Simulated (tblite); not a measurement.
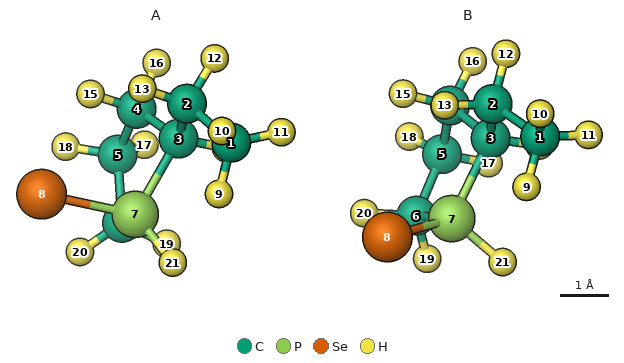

Two geometries of C₆H₁₃PSe, drawn at one scale. One is the start of a relaxation, the other its converged end. Style: ball-and-stick. Shown from a free direction.

Level of theory: tblite, GFN2-xTB geometry optimisation, gas phase. 

**Which one is relaxed?**

Structure B is the relaxed one. After 118 geometry steps the energy has fallen by 25.6 kcal/mol. The largest move after the best rigid fit is that of the Se atom, 1.45 Å. By element the largest moves are Se 1.45 Å, H 1.12 Å, C 0.40 Å, P 0.16 Å. Some distances before and after: C–C 1.483 → 1.529 Å, C–P 1.826 → 1.864 Å, C–H 1.130 → 1.093 Å, C–P 1.819 → 1.847 Å. Among the angles between lasting bonds that change: C–P–Se 98.1° → 115.3°, C–P–Se 108.4° → 119.7°, Se–P–H 125.1° → 115.6°. Groups turn about C–C by about 50°, C–P by about 50°, C–C by about 30°.
